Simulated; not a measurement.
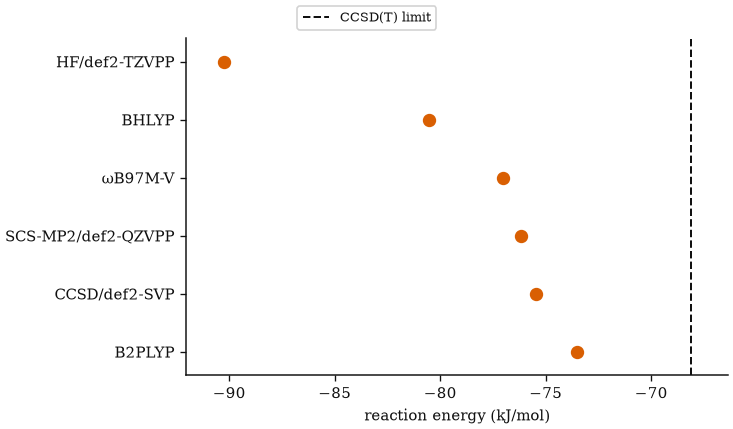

Electronic reaction energy of C₂H₈FGaSi (C[Si](C)(F)[GaH2]) + NH₃ (N) → C₂H₈FNSi (C[Si](C)(N)F) + GaH₃ ([GaH3]) (SMILES in brackets) at several levels (functionals in def2-TZVPP unless a basis is named), isolated molecules at PBE0-D4 triple-zeta geometries, minima by their frequencies, no zero-point or thermal terms. The line is frozen-core CCSD(T) at the basis limit (MP2 extrapolated from triple and quadruple zeta, plus CCSD(T) less MP2 in a smaller set). B2PLYP holds a correlation term that converges slowly with the basis, so part of the distance to the limit is basis error. No dispersion term is added to BHLYP and B2PLYP. The distance of SCS-MP2/def2-QZVPP and CCSD/def2-SVP to the limit includes basis error.

What range do the values span, the line included?

Answer. From −90.3 kJ/mol (HF/def2-TZVPP) to −68.1 kJ/mol (CCSD(T) limit).

What do zero-point energy and temperature add?

Answer. Zero-point change −7.1 kJ/mol; at 298.15 K and 1 bar the CCSD(T) limit plus thermal terms gives an enthalpy of reaction of −78.3 and a free energy of −72.2 kJ/mol (harmonic PBE0-D4 modes, ideal gas).

Note: no scalar relativity up to krypton; outer-core shells are correlated without core-valence functions, which makes the correlated values less sure.
